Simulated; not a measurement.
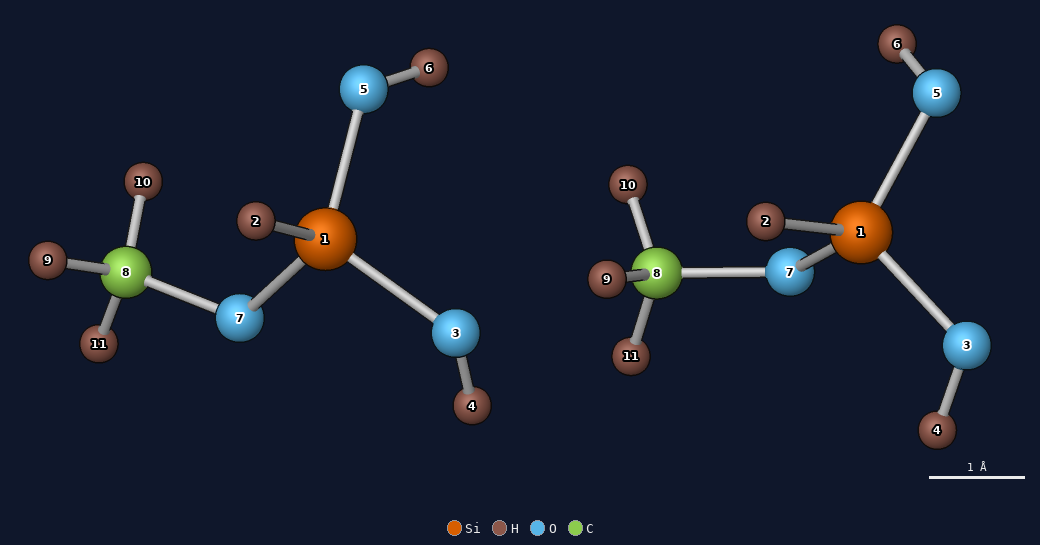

Two geometries of CH6O3Si, drawn at one scale. One is the start of a relaxation, the other its converged end. Style: ball-and-stick. Shown at a tilt.

Computed with an electronic-structure code, RKS B3LYP-D4/6-31G. (no spin polarisation; force threshold 0.02 eV/Å; at most 40 steps)

Which geometry has the lower energy?

The left one is the relaxed one. The run prepares the start of a later molecular dynamics calculation, from a guessed geometry. The energy falls by 55.7 kJ/mol in 16 geometry steps. Largest force component: 2.1 eV/Å at the start, 0.019 eV/Å at the end. The forces were under the threshold at step 9 (counted from 0), but the run went on from there. O7 moves most after the best rigid fit: 0.71 Å. Largest moves by element: O 0.71 Å, H 0.68 Å, Si 0.25 Å, C 0.12 Å. Among the contacts that change: O3–H4 1.010 → 0.971 Å, Si1–O7 1.679 → 1.716 Å, O7–C8 1.420 → 1.450 Å, Si1–H2 1.460 → 1.484 Å. Bond angles that change, for instance: Si1–O5–H6 109.5° → 125.4°, Si1–O3–H4 109.5° → 121.7°, O3–Si1–O7 109.5° → 103.3°. Among other motions, groups turn about Si1–O5 by about 100°, Si1–O7 by about 55°, O7–C8 by about 40°. The run took 22 s on 1 thread of AMD EPYC 9R45 96-Core Processor (Zen 5) (shared host), peak memory 0.16 GiB.
